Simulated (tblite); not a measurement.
# H11N3Si4: the cost of one run

The runs use tblite 0.8.0 and PySCF 2.14.0, with density-fitted response routines of our own; the level of theory stands in each step. All values are computed, except where a source is named. Atoms are numbered from 0 throughout.

## Step 1: The starting structure

18 atoms, charge 0, multiplicity 1; geometry from: force field or distance geometry start.

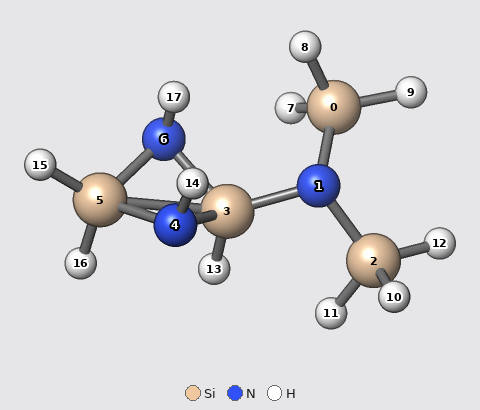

As it starts; silicon light orange, nitrogen blue, hydrogen white, atoms numbered.

## Step 2: Geometry optimisation with GFN2-xTB

The job: settings as JSON, then the geometry in Å.

```
{"job": {"kind": "relax", "xc": "GFN2-xTB", "basis": "xTB"}, "charge": 0, "multiplicity": 1}
Si    -1.547800     1.561600     0.426400
N     -1.155300     0.047800    -0.413700
Si    -2.227400    -1.302200    -0.057300
Si     0.484500    -0.407800     0.065800
N      1.623100    -0.763800    -1.273600
Si     2.873000    -0.229900    -0.102700
N      1.616400     0.941400     0.442900
H     -0.922900     1.630900     1.763800
H     -0.907800     2.622900    -0.381900
H     -2.989800     1.856100     0.457100
H     -2.448600    -2.053200    -1.318200
H     -1.556800    -2.223800     0.854400
H     -3.533700    -0.934300     0.505900
H      0.580800    -1.398700     1.176900
H      1.402000    -0.040000    -2.023400
H      4.063700     0.371100    -0.674000
H      3.111000    -1.345000     0.839600
H      1.526900     1.673400    -0.299600
```

Command:

```sh
$ OMP_NUM_THREADS=1 python probes_run.py task.json out
```

This one command runs all jobs of the session in turn.

Q: Estimate the wall time and peak memory of this first job on 1 thread of Arm Neoverse V1, shared host.

About 1.3 s, with a peak of 0.18 GiB.
